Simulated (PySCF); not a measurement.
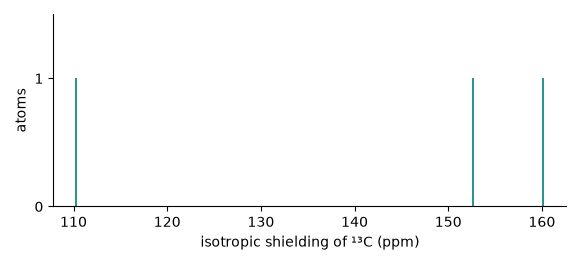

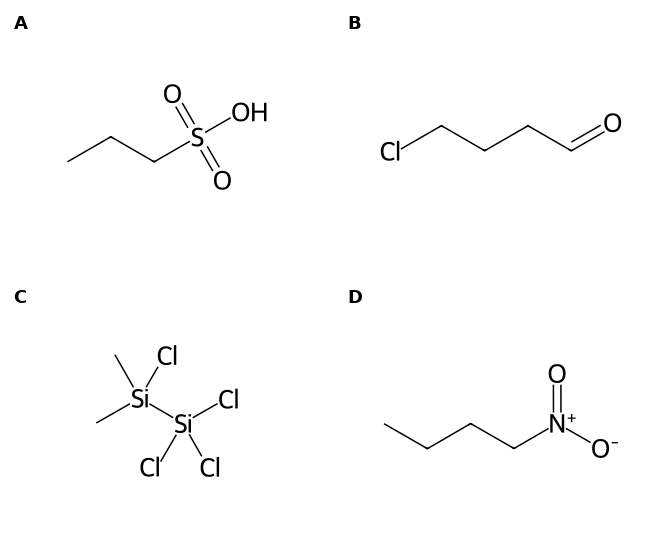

The sticks are computed shieldings of one of the molecules, for one fixed geometry (PBE0-D3(BJ)/def2-SVP) without averaging over rotations. Low shielding means a high chemical shift. Method: GIAO BLYP/pcSseg-1 NMR shielding, non-relativistic, gas phase (PySCF 2.14.0).

Match the spectrum to a structure.

Answer. A, `CCCS(=O)(=O)O`. Its 3 C atoms give lines at 110.3, 152.7, 160.1 ppm.

Time and hardware: 4 timed runs behind this (BLYP/pcSseg-1 NMR shielding; inputs of 13 to 16 atoms) took 26 to 64 s of wall time each, on one thread (processor not recorded).
